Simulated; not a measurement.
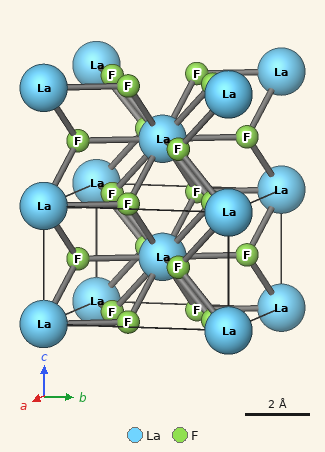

Starting structure of solid LaF4 (a generated structure, set up in I4/m) (coarse preliminary run). The picture is a ball-and-stick view of the conventional cell (2 times the calculation's cell), repeated 1 × 1 × 2 with one cell outlined, seen slightly off an axis. Lengths and directions refer to the drawn axes.

These are results of DFT PBE, scalar-relativistic, plane waves, PAW, not measurements.

Input file:
```yaml
crystal:
  lattice:
    - [-3.01608797, 3.01608797, 1.86663466]
    - [3.01608797, -3.01608797, 1.86663466]
    - [3.01608797, 3.01608797, -1.86663466]
  atoms:
    - { symbol: La, position: [0.0, 0.0, 0.0] }
    - { symbol: F, position: [0.40000001, 0.20000001, 0.60000002] }
    - { symbol: F, position: [0.20000001, 0.59999999, 0.8] }
    - { symbol: F, position: [0.59999999, 0.79999999, 0.39999998] }
    - { symbol: F, position: [0.79999999, 0.40000001, 0.2] }
basis:
  ecutwfc: 420
kpoints:
  mp_grid: { grid: [6, 6, 6] }
hamiltonian:
  xc: pbe
scf:
  occupations: { method: gaussian, width: 0.1 }
  lower_state_search: "off"
output:
  forces: true
  stress: true
  eigenvalues: true
relax:
  adjacent_minimum: "off"
  f_tol: 0.04
  max_steps: 70
  cell: { stress_tol: 0.4 }
```

Command:
```bash
dft run input.yaml --threads 1 --pin off --max-ram 2560MiB --backend cpu --events-out ev --progress --plain --runs-dir out
```

### Where does the relaxation end?

The energy falls by 110 meV per atom in 7 accepted moves (10 points after the start). Largest force component: 0.92 eV/Å at the start, 0.014 eV/Å at the end. Pressure: −7.55 GPa at the start and 0.03 GPa at the end. The SCF was repeated 3 times at an unchanged geometry on a basis and grid sized afresh for the cell, which shifted the energy by 1.5 meV per atom at most. The largest moves relative to the cell, 0.13 Å, are those of F2, F3, F4 and F5. F4 goes along [−2 −1 0]. La stays in place. The volume changes by −5.8 %, with a = b 6.032 → 5.632 Å (−6.6 %), c 3.733 → 4.035 Å (+8.1 %). Some distances before and after: La1–F2 2.698 → 2.512 Å, La1–F2 (another image) 2.669 → 2.640 Å. Among the angles between lasting bonds that change: La1–F2–La1 88.8° → 99.7°. The space group stays I4/m (No. 87).

The structure at the end:

```
CELL_PARAMETERS angstrom
-2.81621 2.81621 2.01752
2.81621 -2.81621 2.01752
2.81621 2.81621 -2.01752
ATOMIC_POSITIONS crystal
La 0.00000 0.00000 0.00000
F 0.38848 0.21911 0.60759
F 0.21911 0.61152 0.83062
F 0.61152 0.78089 0.39241
F 0.78089 0.38848 0.16938
```

The end point in the same view:

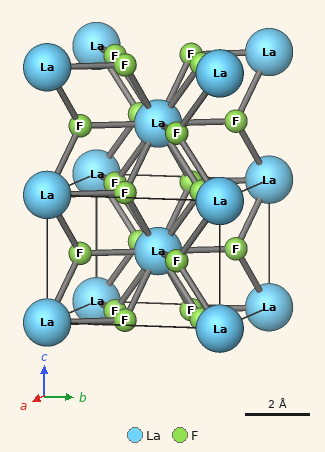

Limits of the set-up: an odd number of electrons was run without spin polarisation, which fails if the electron would localise.

Run time: the PBE cell relaxation behind this (5 atoms in its input) needed 44 s (wall time) on one thread of Arm Neoverse V2, with a peak memory of 0.37 GiB. The host was shared, so the time is rough. The program was a development build.
